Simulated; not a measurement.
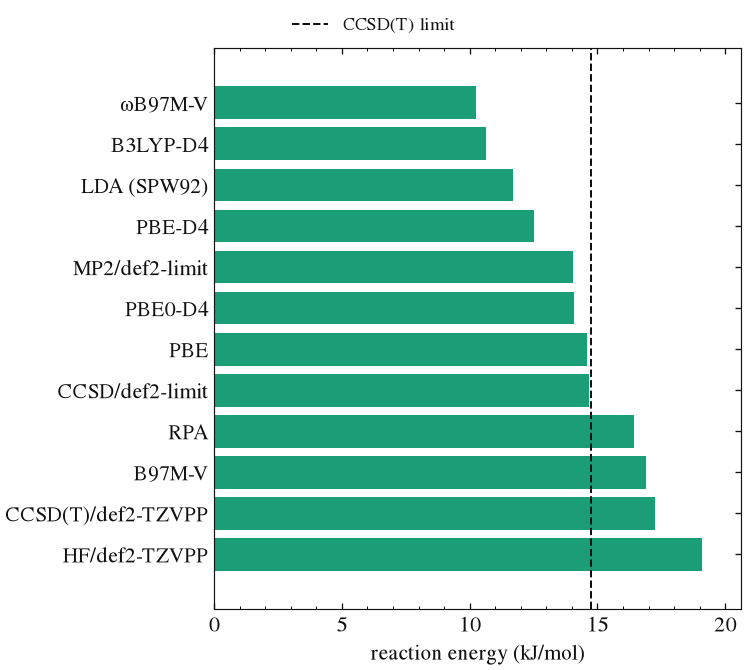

Electronic reaction energy of GaBH₃SCl (B[S][GaH][Cl]) + GeSi₃H₁₀ ([SiH3][SiH2][SiH2][GeH3]) → GaGeH₄Cl ([Cl][GaH][GeH3]) + BSi₃H₉S (BS[SiH2][SiH2][SiH3]) (SMILES in brackets) at several levels (functionals in def2-TZVPP unless a basis is named), isolated molecules at PBE0-D4 triple-zeta geometries, minima by their frequencies, no zero-point or thermal terms. The line is frozen-core CCSD(T) at the basis limit (MP2 extrapolated from triple and quadruple zeta, plus CCSD(T) less MP2 in a smaller set). RPA holds a correlation term that converges slowly with the basis, so part of the distance to the limit is basis error. No dispersion term is added to PBE. The distance of CCSD(T)/def2-TZVPP to the limit includes basis error.

What range do the values span, the line included?

Answer. From 10.3 kJ/mol (ωB97M-V) to 19.1 kJ/mol (HF/def2-TZVPP).

What do zero-point energy and temperature add?

Answer. Zero-point change 0.7 kJ/mol; at 298.15 K and 1 bar the CCSD(T) limit plus thermal terms gives an enthalpy of reaction of 15.2 and a free energy of 15.5 kJ/mol (harmonic PBE0-D4 modes, ideal gas).

Known limits of this run: no scalar relativity up to krypton; outer-core shells are correlated without core-valence functions, which makes the correlated values less sure; one conformer of each flexible molecule.
